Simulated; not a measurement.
**C2H3O2, C6H5: relaxing the atoms and harmonic vibrations**

Aim: for C2H3O2, C6H5, 8 runs in a chain (relaxing the atoms and harmonic vibrations).

Method: DFT B3LYP, Gaussian basis aug-cc-pVTZ, and further levels as typed in the inputs.

## 1. The starting structure

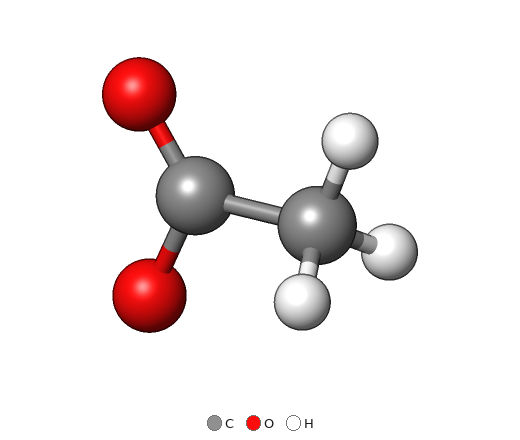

Start, viewed from a chosen angle; carbon grey, oxygen red, hydrogen white.

Structure file:

```xyz
7

C    -0.9578   -0.0118    0.1035
C     0.5002    0.2644   -0.0595
O     1.0268    1.3606   -0.1395
O     1.2332   -0.8628   -0.1147
H    -1.5031    0.9354    0.1423
H    -1.3229   -0.5902   -0.7487
H    -1.1302   -0.5524    1.0375
```

## 2. Relaxing the atoms: C2H3O2, charge -1

The input, input.yaml:

```yaml
relax:
  f_tol: 0.001
  max_steps: 200
crystal:
  periodic: [false, false, false]
  atoms:
    - { symbol: C, position_ang: [-0.95777, -0.01185, 0.103541] }
    - { symbol: C, position_ang: [0.50019, 0.26442, -0.059539] }
    - { symbol: O, position_ang: [1.02682, 1.36061, -0.139539] }
    - { symbol: O, position_ang: [1.23323, -0.86281, -0.114739] }
    - { symbol: H, position_ang: [-1.50313, 0.93536, 0.142321] }
    - { symbol: H, position_ang: [-1.32286, -0.59018, -0.748719] }
    - { symbol: H, position_ang: [-1.13023, -0.5524, 1.037451] }
total_charge: -1
basis:
  gaussian: { orbitals: aug-cc-pVTZ }
hamiltonian:
  xc: { name: B3LYP }
```

Command:

```sh
dft run input.yaml --threads 4 --pin off --max-ram 12288MiB --backend cpu --events-out ev --progress --plain --runs-dir out
```

Log (excerpt; [...] marks lines left out):

```text
Warning: RAYON_NUM_THREADS=4 ignored (pool sized by the plan → 4); use --threads N
[...]
Functional definition: B3LYP
[...]
1024 factors; their error is unknown
[...]
mean field -6220.76035750 eV, -228.6087265553 hartree, gradient 5.1e-5 eV, S^2 0.000000; 0 other end points of the search recorded, 0 dependent functions left out
[...]
reference -6220.76062639 eV, -228.6087364367 hartree; 16, 16 occupied and 237, 237 virtual orbitals, 1024 factors
relax step   1: F+E_penalty+E_count = -6220.76035750 eV  Δ(F+E_penalty+E_count) = +0.000e0 eV  max|allowed force component| = 4.749e0 eV/Å  Δτ_max = 0.0000 Å  (32 SCF iters, accepted)
[...]
Total energy: -6221.11945309 eV, -228.6219230750 hartree
Atom 0 at    -0.961261     0.002935     0.103754 Å, force     0.000166     0.000106    -0.000026 eV/Å
Atom 1 at     0.576363     0.204282    -0.066396 Å, force     0.000266     0.000167    -0.000092 eV/Å
Atom 2 at     0.977083     1.391016    -0.137011 Å, force    -0.000047    -0.000134     0.000031 eV/Å
Atom 3 at     1.246961    -0.855564    -0.114298 Å, force    -0.000130     0.000044     0.000042 eV/Å
Atom 4 at    -1.491196     0.955711     0.142094 Å, force    -0.000005    -0.000411    -0.000008 eV/Å
Atom 5 at    -1.345110    -0.594684    -0.727458 Å, force    -0.000156     0.000132    -0.000167 eV/Å
Atom 6 at    -1.156591    -0.560547     1.020092 Å, force    -0.000095     0.000096     0.000221 eV/Å
Dipole moment:    -0.743747    -0.092360     0.082237 e Å
```

It took 22 s on 4 threads of Intel Xeon Platinum 8375C at 2.90GHz (Ice Lake), shared host; peak memory 0.65 GiB.

Step by step:

```
step  energy from step 1 (eV)  largest force component (eV/Å)
   1                   0.0000                          4.7492
   2                  -0.2420                          2.6656
   3                  -0.3554                          0.1701
   4                  -0.3560                          0.3264
   5                  -0.3583                          0.0599
   6                  -0.3588                          0.0061
   7                  -0.3588                          0.0004
```

Step 1 is the start.

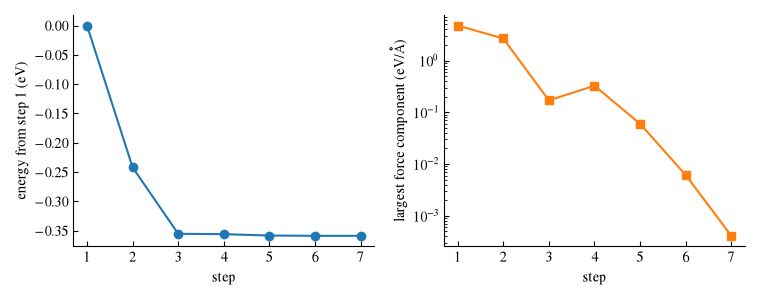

Energy and largest force along the relaxation.

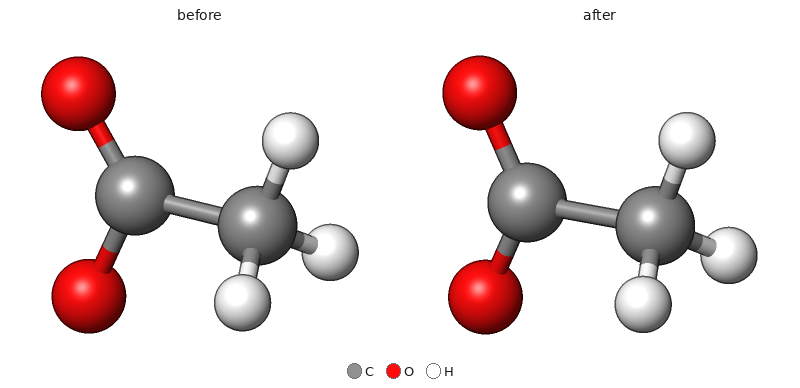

Before and after, at one scale.

Before: Bond lengths: C1–C2 1.493 Å, C2–O3 1.219 Å, C2–O4 1.346 Å, C1–H5 1.094 Å, C1–H6 1.093 Å, C1–H7 1.093 Å. Angles: C1–C2–O3 126.6°, C1–C2–O4 112.4°, O3–C2–O4 121.0°, C2–C1–H5 109.3°, C2–C1–H6 109.8°, C2–C1–H7 109.8°, H5–C1–H6 108.6°, H5–C1–H7 108.6°, H6–C1–H7 110.6°.

After: Bond lengths: C1–C2 1.560 Å, C2–O3 1.255 Å, C2–O4 1.255 Å, C1–H5 1.091 Å, C1–H6 1.093 Å, C1–H7 1.093 Å. Angles: C1–C2–O3 116.3°, C1–C2–O4 114.9°, O3–C2–O4 128.8°, C2–C1–H5 111.7°, C2–C1–H6 109.5°, C2–C1–H7 109.5°, H5–C1–H6 109.5°, H5–C1–H7 109.5°, H6–C1–H7 107.0°.

## 3. Harmonic vibrations

It takes the final geometry of step 2.

The input, input.yaml:

```yaml
crystal:
  periodic: [false, false, false]
  atoms:
    - { symbol: C, position_ang: [-0.96126058, 0.0029353, 0.10375367] }
    - { symbol: C, position_ang: [0.57636326, 0.20428195, -0.06639564] }
    - { symbol: O, position_ang: [0.9770834, 1.39101646, -0.13701091] }
    - { symbol: O, position_ang: [1.24696104, -0.85556405, -0.11429751] }
    - { symbol: H, position_ang: [-1.49119644, 0.9557113, 0.14209354] }
    - { symbol: H, position_ang: [-1.34510953, -0.59468418, -0.72745821] }
    - { symbol: H, position_ang: [-1.15659116, -0.56054677, 1.02009207] }
total_charge: -1
basis:
  gaussian: { orbitals: aug-cc-pVTZ }
hamiltonian:
  xc: { name: B3LYP }
phonons: {}
```

Command:

```sh
dft run input.yaml --threads 4 --pin off --max-ram 12288MiB --backend cpu --events-out ev --progress --plain --runs-dir out
```

Log (excerpt; [...] marks lines left out):

```text
Warning: RAYON_NUM_THREADS=4 ignored (pool sized by the plan → 4); use --threads N
[...]
Functional definition: B3LYP
[...]
1024 factors; their error is unknown
[...]
mean field -6221.11917190 eV, -228.6219127415 hartree, gradient 2.8e-5 eV, S^2 0.000000; 0 other end points of the search recorded, 0 dependent functions left out
[...]
reference -6221.11943952 eV, -228.6219225762 hartree; 16, 16 occupied and 237, 237 virtual orbitals, 1024 factors
[...]
1024 factors; their error is unknown
mean field -6221.11909755 eV, -228.6219100090 hartree, gradient 3.2e-6 eV, S^2 0.000000; 0 other end points of the search recorded, 0 dependent functions left out
[...]
reference -6221.11936512 eV, -228.6219198418 hartree; 16, 16 occupied and 237, 237 virtual orbitals, 1024 factors
[...]
1024 factors; their error is unknown
[...]
mean field -6221.11902945 eV, -228.6219075065 hartree, gradient 3.2e-6 eV, S^2 0.000000; 0 other end points of the search recorded, 0 dependent functions left out
[...]
```

## 4. The log goes on: acm-vib

Output, continued (excerpt; [...] marks lines left out):

```text
reference -6221.11929704 eV, -228.6219173402 hartree; 16, 16 occupied and 237, 237 virtual orbitals, 1024 factors
[...]
1024 factors; their error is unknown
mean field -6221.11902954 eV, -228.6219075097 hartree, gradient 3.1e-6 eV, S^2 0.000000; 0 other end points of the search recorded, 0 dependent functions left out
[...]
reference -6221.11929719 eV, -228.6219173455 hartree; 16, 16 occupied and 237, 237 virtual orbitals, 1024 factors
[...]
1024 factors; their error is unknown
[...]
WARN: phonons: modes at or below zero, which the zero-point energy, F, S and C_V leave out: 1, the lowest at -16.89 cm⁻¹. A minimum has none, and a first-order saddle one
[...]
Atom 3 at     1.246961    -0.855564    -0.114298 Å, force    -0.000203     0.000212     0.000049 eV/Å
Atom 4 at    -1.491196     0.955711     0.142094 Å, force     0.000056    -0.000410    -0.000015 eV/Å
Atom 5 at    -1.345110    -0.594684    -0.727458 Å, force    -0.000192     0.000126    -0.000154 eV/Å
Atom 6 at    -1.156591    -0.560547     1.020092 Å, force    -0.000127     0.000087     0.000211 eV/Å
Dipole moment:    -0.743749    -0.092364     0.082237 e Å
Vibrations: -16.89 433.71 615.72 616.23 862.42 996.88 1033.82 1320.96 1346.52 1460.80 1474.46 1637.82 2998.95 3054.45 3073.09 cm⁻¹, zero-point energy 1.297236 eV
```

It took 79 s on 4 threads of Intel Xeon Platinum 8375C at 2.90GHz (Ice Lake), shared host; peak memory 0.68 GiB.

Harmonic frequencies from the force constants, with rigid motions projected out (i: imaginary):

```csv
mode,cm⁻¹
1,17i
2,434
3,616
4,616
5,863
6,997
7,1034
8,1321
9,1347
10,1461
11,1475
12,1638
13,2999
14,3055
15,3073
```

## 5. Relaxing the atoms: unrestricted B3LYP, Gaussian basis aug-cc-pVTZ, charge +0

The input, input.yaml:

```yaml
relax:
  f_tol: 0.001
  max_steps: 200
crystal:
  periodic: [false, false, false]
  atoms:
    - { symbol: C, position_ang: [-0.95777, -0.01185, 0.103541] }
    - { symbol: C, position_ang: [0.50019, 0.26442, -0.059539] }
    - { symbol: O, position_ang: [1.02682, 1.36061, -0.139539] }
    - { symbol: O, position_ang: [1.23323, -0.86281, -0.114739] }
    - { symbol: H, position_ang: [-1.50313, 0.93536, 0.142321] }
    - { symbol: H, position_ang: [-1.32286, -0.59018, -0.748719] }
    - { symbol: H, position_ang: [-1.13023, -0.5524, 1.037451] }
magnetization:
  spin_polarized: true
  initial_magnetization: 1
basis:
  gaussian: { orbitals: aug-cc-pVTZ }
hamiltonian:
  xc: { name: B3LYP }
```

Command:

```sh
dft run input.yaml --threads 4 --pin off --max-ram 12288MiB --backend cpu --events-out ev --progress --plain --runs-dir out
```

Log:

```text
Warning: RAYON_NUM_THREADS=4 ignored (pool sized by the plan → 4); use --threads N
The last accepted step is kept in <dir> (removed where the run ends without a failure and the disk answers)
Engine: dft, x86_64-unknown-linux-gnu
Functional definition: B3LYP
  parameter a0 = 0.2
  parameter ax = 0.72
  parameter ac = 0.81
  exchange = (1 - a0 - ax)*slater_x + ax*b88_x + a0*exact_x
  correlation = (1 - ac)*vwn_rpa_c + ac*lyp_c
1024 factors; their error is unknown
mean field evaluation 1: about -6211.0295 eV, gradient 4.2e1 eV
mean field evaluation 2: about -6200.0045 eV, gradient 6.6e1 eV
mean field evaluation 4: about -6217.6673 eV, gradient 5.4e0 eV
mean field evaluation 8: about -6217.7903 eV, gradient 6.4e-1 eV
mean field evaluation 16: about -6217.7751 eV, gradient 1.5e-3 eV
mean field evaluation 32: about -6217.1708 eV, gradient 6.2e0 eV
mean field -6217.77510493 eV, -228.4990205469 hartree, gradient 2.4e-5 eV, S^2 0.755057; 4 other end points of the search recorded, 0 dependent functions left out
the calculation of the forces begins
reference -6217.77536859 eV, -228.4990302363 hartree; 16, 15 occupied and 237, 238 virtual orbitals, 1024 factors
relax step   1: F+E_penalty+E_count = -6217.77510493 eV  Δ(F+E_penalty+E_count) = +0.000e0 eV  max|allowed force component| = 1.545e0 eV/Å  Δτ_max = 0.0000 Å  (97 SCF iters, accepted)
these checks for a lower state are left out or cut short: starts, cluster_reference, orbital_swaps, neighbouring_geometries, increment
1024 factors; their error is unknown
mean field -6217.83651282 eV, -228.5012772453 hartree, gradient 1.5e-5 eV, S^2 0.755661; 0 other end points of the search recorded, 0 dependent functions left out
the calculation of the forces begins
reference -6217.83677616 eV, -228.5012869228 hartree; 16, 15 occupied and 237, 238 virtual orbitals, 1024 factors
relax step   2: F+E_penalty+E_count = -6217.83651282 eV  Δ(F+E_penalty+E_count) = -6.141e-2 eV  max|allowed force component| = 1.384e0 eV/Å  Δτ_max = 0.0317 Å  (60 SCF iters, accepted)
these checks for a lower state are left out or cut short: starts, cluster_reference, orbital_swaps, neighbouring_geometries, increment
1024 factors; their error is unknown
mean field -6217.90696873 eV, -228.5038664522 hartree, gradient 5.5e-5 eV, S^2 0.756492; 0 other end points of the search recorded, 0 dependent functions left out
the calculation of the forces begins
reference -6217.90723041 eV, -228.5038760688 hartree; 16, 15 occupied and 237, 238 virtual orbitals, 1024 factors
relax step   3: F+E_penalty+E_count = -6217.90696873 eV  Δ(F+E_penalty+E_count) = -7.046e-2 eV  max|allowed force component| = 1.573e0 eV/Å  Δτ_max = 0.1410 Å  (63 SCF iters, accepted)
these checks for a lower state are left out or cut short: starts, cluster_reference, orbital_swaps, neighbouring_geometries, increment
1024 factors; their error is unknown
mean field evaluation 64: about -6217.9618 eV, gradient 6.3e-5 eV
mean field -6217.96182649 eV, -228.5058824376 hartree, gradient 1.3e-5 eV, S^2 0.757023; 0 other end points of the search recorded, 0 dependent functions left out
the calculation of the forces begins
reference -6217.96208865 eV, -228.5058920720 hartree; 16, 15 occupied and 237, 238 virtual orbitals, 1024 factors
relax step   4: F+E_penalty+E_count = -6217.96182649 eV  Δ(F+E_penalty+E_count) = -5.486e-2 eV  max|allowed force component| = 7.709e-1 eV/Å  Δτ_max = 0.0471 Å  (62 SCF iters, accepted)
these checks for a lower state are left out or cut short: starts, cluster_reference, orbital_swaps, neighbouring_geometries, increment
1024 factors; their error is unknown
mean field -6217.97215552 eV, -228.5062620226 hartree, gradient 2.0e-5 eV, S^2 0.757111; 0 other end points of the search recorded, 0 dependent functions left out
the calculation of the forces begins
reference -6217.97241739 eV, -228.5062716460 hartree; 16, 15 occupied and 237, 238 virtual orbitals, 1024 factors
relax step   5: F+E_penalty+E_count = -6217.97215552 eV  Δ(F+E_penalty+E_count) = -1.033e-2 eV  max|allowed force component| = 9.741e-2 eV/Å  Δτ_max = 0.0285 Å  (60 SCF iters, accepted)
these checks for a lower state are left out or cut short: starts, cluster_reference, orbital_swaps, neighbouring_geometries, increment
1024 factors; their error is unknown
mean field -6217.97326195 eV, -228.5063026830 hartree, gradient 1.6e-5 eV, S^2 0.757119; 0 other end points of the search recorded, 0 dependent functions left out
the calculation of the forces begins
reference -6217.97352385 eV, -228.5063123077 hartree; 16, 15 occupied and 237, 238 virtual orbitals, 1024 factors
relax step   6: F+E_penalty+E_count = -6217.97326195 eV  Δ(F+E_penalty+E_count) = -1.106e-3 eV  max|allowed force component| = 5.696e-2 eV/Å  Δτ_max = 0.0114 Å  (66 SCF iters, accepted)
these checks for a lower state are left out or cut short: starts, cluster_reference, orbital_swaps, neighbouring_geometries, increment
1024 factors; their error is unknown
mean field -6217.97333726 eV, -228.5063054507 hartree, gradient 1.6e-5 eV, S^2 0.757115; 0 other end points of the search recorded, 0 dependent functions left out
the calculation of the forces begins
reference -6217.97359920 eV, -228.5063150768 hartree; 16, 15 occupied and 237, 238 virtual orbitals, 1024 factors
relax step   7: F+E_penalty+E_count = -6217.97333726 eV  Δ(F+E_penalty+E_count) = -7.532e-5 eV  max|allowed force component| = 1.957e-2 eV/Å  Δτ_max = 0.0015 Å  (66 SCF iters, accepted)
these checks for a lower state are left out or cut short: starts, cluster_reference, orbital_swaps, neighbouring_geometries, increment
1024 factors; their error is unknown
mean field evaluation 96: about -6217.9733 eV, gradient 2.6e-5 eV
mean field -6217.97333861 eV, -228.5063055003 hartree, gradient 2.6e-5 eV, S^2 0.757115; 0 other end points of the search recorded, 0 dependent functions left out
the calculation of the forces begins
reference -6217.97360057 eV, -228.5063151272 hartree; 16, 15 occupied and 237, 238 virtual orbitals, 1024 factors
relax step   8: F+E_penalty+E_count = -6217.97333861 eV  Δ(F+E_penalty+E_count) = -1.348e-6 eV  max|allowed force component| = 1.933e-2 eV/Å  Δτ_max = 0.0008 Å  (47 SCF iters, accepted)
these checks for a lower state are left out or cut short: starts, cluster_reference, orbital_swaps, neighbouring_geometries, increment
1024 factors; their error is unknown
mean field -6217.97334487 eV, -228.5063057301 hartree, gradient 1.7e-5 eV, S^2 0.757112; 0 other end points of the search recorded, 0 dependent functions left out
the calculation of the forces begins
reference -6217.97360681 eV, -228.5063153566 hartree; 16, 15 occupied and 237, 238 virtual orbitals, 1024 factors
relax step   9: F+E_penalty+E_count = -6217.97334487 eV  Δ(F+E_penalty+E_count) = -6.255e-6 eV  max|allowed force component| = 1.143e-2 eV/Å  Δτ_max = 0.0010 Å  (55 SCF iters, accepted)
these checks for a lower state are left out or cut short: starts, cluster_reference, orbital_swaps, neighbouring_geometries, increment
1024 factors; their error is unknown
mean field -6217.97335125 eV, -228.5063059647 hartree, gradient 1.7e-5 eV, S^2 0.757114; 0 other end points of the search recorded, 0 dependent functions left out
the calculation of the forces begins
reference -6217.97361320 eV, -228.5063155912 hartree; 16, 15 occupied and 237, 238 virtual orbitals, 1024 factors
relax step  10: F+E_penalty+E_count = -6217.97335125 eV  Δ(F+E_penalty+E_count) = -6.384e-6 eV  max|allowed force component| = 9.822e-4 eV/Å  Δτ_max = 0.0005 Å  (51 SCF iters, accepted)
1024 factors; their error is unknown
mean field evaluation 128: about -6217.9734 eV, gradient 3.4e-4 eV
mean field -6217.97335125 eV, -228.5063059647 hartree, gradient 1.7e-5 eV, S^2 0.757114; 5 other end points of the search recorded, 0 dependent functions left out
the calculation of the forces begins
reference -6217.97361320 eV, -228.5063155912 hartree; 16, 15 occupied and 237, 238 virtual orbitals, 1024 factors
Total energy: -6217.97361320 eV, -228.5063155912 hartree
Atom 0 at    -0.981768    -0.005366     0.106001 Å, force     0.000982     0.000412    -0.000138 eV/Å
Atom 1 at     0.485428     0.188423    -0.056335 Å, force    -0.000701    -0.000060     0.000046 eV/Å
Atom 2 at     1.049006     1.307553    -0.140842 Å, force    -0.000071    -0.000067     0.000033 eV/Å
Atom 3 at     1.317679    -0.751333    -0.126185 Å, force    -0.000052     0.000018     0.000033 eV/Å
Atom 4 at    -1.487624     0.957281     0.140209 Å, force    -0.000045     0.000313    -0.000022 eV/Å
Atom 5 at    -1.362776    -0.595231    -0.727744 Å, force    -0.000129    -0.000299    -0.000268 eV/Å
Atom 6 at    -1.173696    -0.558178     1.025673 Å, force     0.000014    -0.000318     0.000317 eV/Å
Dipole moment:    -0.686090    -0.094419     0.075997 e Å
```

It took 72 s on 4 threads of Intel Xeon Platinum 8375C at 2.90GHz (Ice Lake), shared host; peak memory 0.79 GiB.

Step by step:

```
step  E - E(step 1) (eV)  largest force component (eV/Å)
   1              0.0000                          1.5445
   2             -0.0614                          1.3841
   3             -0.1319                          1.5735
   4             -0.1867                          0.7709
   5             -0.1971                          0.0974
   6             -0.1982                          0.0570
   7             -0.1982                          0.0196
   8             -0.1982                          0.0193
   9             -0.1982                          0.0114
  10             -0.1982                          0.0010
```

Step 1 is the start.

Before: Bond lengths: C1–C2 1.493 Å, C2–O3 1.219 Å, C2–O4 1.346 Å, C1–H5 1.094 Å, C1–H6 1.093 Å, C1–H7 1.093 Å. Angles: C1–C2–O3 126.6°, C1–C2–O4 112.4°, O3–C2–O4 121.0°, C2–C1–H5 109.3°, C2–C1–H6 109.8°, C2–C1–H7 109.8°, H5–C1–H6 108.6°, H5–C1–H7 108.6°, H6–C1–H7 110.6°.

After: Bond lengths: C1–C2 1.489 Å, C2–O3 1.256 Å, C2–O4 1.257 Å, C1–H5 1.088 Å, C1–H6 1.090 Å, C1–H7 1.090 Å. Angles: C1–C2–O3 124.4°, C1–C2–O4 124.1°, O3–C2–O4 111.4°, C2–C1–H5 110.3°, C2–C1–H6 109.4°, C2–C1–H7 109.4°, H5–C1–H6 109.9°, H5–C1–H7 109.9°, H6–C1–H7 108.0°.

## 6. Harmonic vibrations

It takes the final geometry of step 5.

The input, input.yaml:

```yaml
crystal:
  periodic: [false, false, false]
  atoms:
    - { symbol: C, position_ang: [-0.98176845, -0.00536552, 0.1060007] }
    - { symbol: C, position_ang: [0.48542837, 0.18842343, -0.0563349] }
    - { symbol: O, position_ang: [1.04900649, 1.30755264, -0.14084182] }
    - { symbol: O, position_ang: [1.31767902, -0.75133324, -0.12618529] }
    - { symbol: H, position_ang: [-1.48762356, 0.95728131, 0.14020907] }
    - { symbol: H, position_ang: [-1.36277582, -0.59523083, -0.72774374] }
    - { symbol: H, position_ang: [-1.17369606, -0.55817779, 1.02567298] }
magnetization:
  spin_polarized: true
  initial_magnetization: 1
basis:
  gaussian: { orbitals: aug-cc-pVTZ }
hamiltonian:
  xc: { name: B3LYP }
phonons: {}
```

Command:

```sh
dft run input.yaml --threads 4 --pin off --max-ram 12288MiB --backend cpu --events-out ev --progress --plain --runs-dir out
```

Log (excerpt; [...] marks lines left out):

```text
Warning: RAYON_NUM_THREADS=4 ignored (pool sized by the plan → 4); use --threads N
[...]
Functional definition: B3LYP
[...]
1024 factors; their error is unknown
[...]
mean field -6217.97335013 eV, -228.5063059234 hartree, gradient 1.6e-5 eV, S^2 0.757114; 4 other end points of the search recorded, 0 dependent functions left out
[...]
reference -6217.97361202 eV, -228.5063155479 hartree; 16, 15 occupied and 237, 238 virtual orbitals, 1024 factors
[...]
1024 factors; their error is unknown
mean field -6217.97326800 eV, -228.5063029055 hartree, gradient 1.6e-6 eV, S^2 0.757106; 0 other end points of the search recorded, 0 dependent functions left out
[...]
reference -6217.97352991 eV, -228.5063125303 hartree; 16, 15 occupied and 237, 238 virtual orbitals, 1024 factors
[...]
1024 factors; their error is unknown
[...]
mean field -6217.97325011 eV, -228.5063022479 hartree, gradient 3.0e-6 eV, S^2 0.757088; 0 other end points of the search recorded, 0 dependent functions left out
[...]
```

## 7. The log goes on: ac-vib

The log, continued (excerpt; [...] marks lines left out):

```text
reference -6217.97351199 eV, -228.5063118719 hartree; 16, 15 occupied and 237, 238 virtual orbitals, 1024 factors
[...]
1024 factors; their error is unknown
mean field -6217.97325095 eV, -228.5063022787 hartree, gradient 2.7e-6 eV, S^2 0.757139; 0 other end points of the search recorded, 0 dependent functions left out
[...]
reference -6217.97351286 eV, -228.5063119038 hartree; 16, 15 occupied and 237, 238 virtual orbitals, 1024 factors
[...]
1024 factors; their error is unknown
[...]
WARN: phonons: modes at or below zero, which the zero-point energy, F, S and C_V leave out: 1, the lowest at -36.56 cm⁻¹. A minimum has none, and a first-order saddle one
[...]
Atom 3 at     1.317679    -0.751333    -0.126185 Å, force    -0.000090     0.000016     0.000036 eV/Å
Atom 4 at    -1.487624     0.957281     0.140209 Å, force     0.000105     0.000325    -0.000039 eV/Å
Atom 5 at    -1.362776    -0.595231    -0.727744 Å, force    -0.000094    -0.000328    -0.000238 eV/Å
Atom 6 at    -1.173696    -0.558178     1.025673 Å, force     0.000042    -0.000349     0.000281 eV/Å
Dipole moment:    -0.686090    -0.094419     0.075997 e Å
Vibrations: -36.56 396.51 554.28 569.39 900.05 987.28 1059.40 1141.88 1390.51 1456.97 1467.07 1585.04 3046.67 3113.37 3133.68 cm⁻¹, zero-point energy 1.289565 eV
```

It took 2 min on 4 threads of Intel Xeon Platinum 8375C at 2.90GHz (Ice Lake), shared host; peak memory 0.79 GiB.

Harmonic frequencies from the force constants, with rigid motions projected out (i: imaginary):

```csv
mode,cm⁻¹
1,37i
2,397
3,554
4,570
5,900
6,987
7,1060
8,1142
9,1391
10,1457
11,1467
12,1586
13,3047
14,3114
15,3134
```

[end of part 1 of 2]
